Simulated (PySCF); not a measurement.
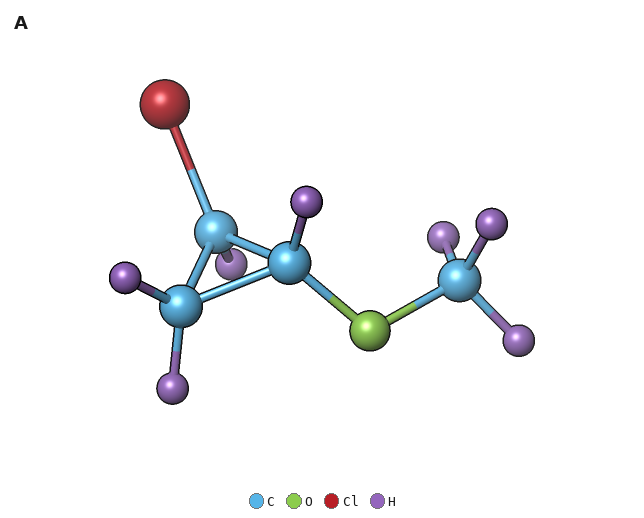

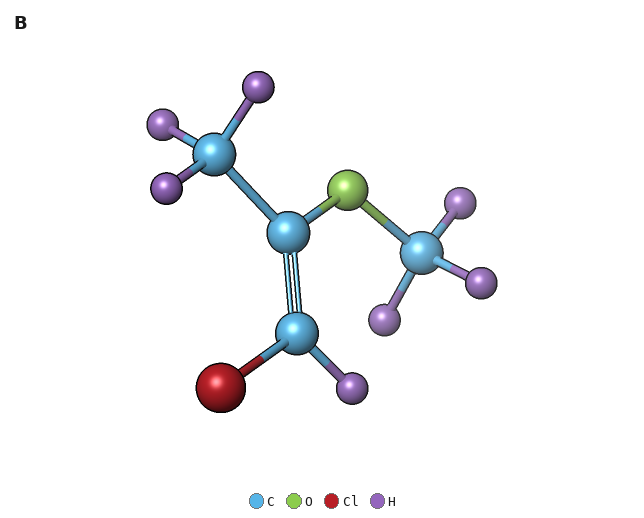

2 stationary structures of one formula. Geometries: PBE0-D3(BJ)/def2-SVP. Electronic energies: PBE0-D3(BJ)/def2-SVP (PySCF 2.14.0), without zero-point energy. No frequency run is at hand to confirm each as a minimum. Each is one conformer, not always the lowest.

How are they related?

They are constitutional isomers of C4H7ClO: A `CO[C@@H]1C[C@H]1Cl`, B `CO/C(C)=C/Cl`.

Rank them by energy, lowest first.

B is lowest; A lies 0.468 eV above it.

Of two timed runs behind this (PBE0-D3(BJ)/def2-SVP geometry optimisation; inputs of 13 atoms), the shorter took 38 s of wall time and the longer 75 s, on one thread (processor not recorded).
